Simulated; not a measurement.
**BNH6 (SMILES [BH3-][NH3+]): methods side by side**

BNH6: 8 atoms, total charge 0, spin state singlet. As SMILES, `[BH3-][NH3+]`. The shape is that of a PBE0-D4/def2-TZVP optimisation. The run starts from this shape.

```xyz
8

B    -0.1913    0.2508   -0.7754
N     0.2065   -0.2551    0.7317
H    -0.0782   -0.7284   -1.4810
H    -1.3326    0.6497   -0.6872
H     0.6044    1.1266   -1.0384
H     0.1408    0.5070    1.3987
H     1.1566   -0.6113    0.7553
H    -0.4140   -0.9965    1.0405
```

Each level gives the adiabatic ionisation energy (to the doublet cation, no zero-point term) (eV). The values are calculated.

```csv
level,kind,program,value (eV),CPU time (all runs)
HF/STO-3G,Hartree–Fock,unnamed code,7.61,4.3 s
HF/3-21G,Hartree–Fock,unnamed code,8.48,5.9 s
HF/6-31G* (Cartesian functions),Hartree–Fock,unnamed code,8.48,14 s
PBE/def2-SVP,GGA,unnamed code,8.87,45 s
B3LYP/6-31G* (Cartesian functions),global hybrid,unnamed code,9.16,44 s
MP2/6-31G* (Cartesian functions),perturbation theory,unnamed code,8.92,18 s
```

The values span 7.61 to 9.16 eV. Without the sets that lack polarisation functions the rows with a basis span only 8.48 to 9.16 eV. CPU times are rough (shared hosts): they show what a rung costs within a factor of a few.

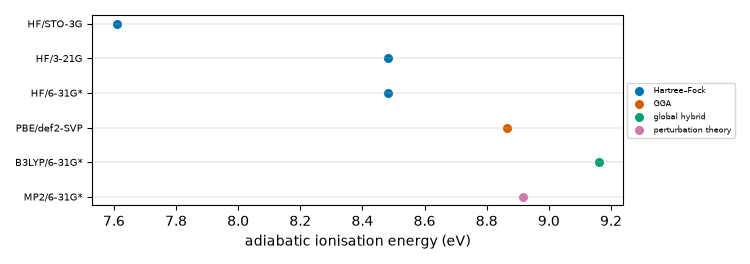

The values of the table, level by level.

Hardware used for the timed run behind this: one thread of Arm Neoverse V1. The machine was shared with other jobs. The program was a development build.
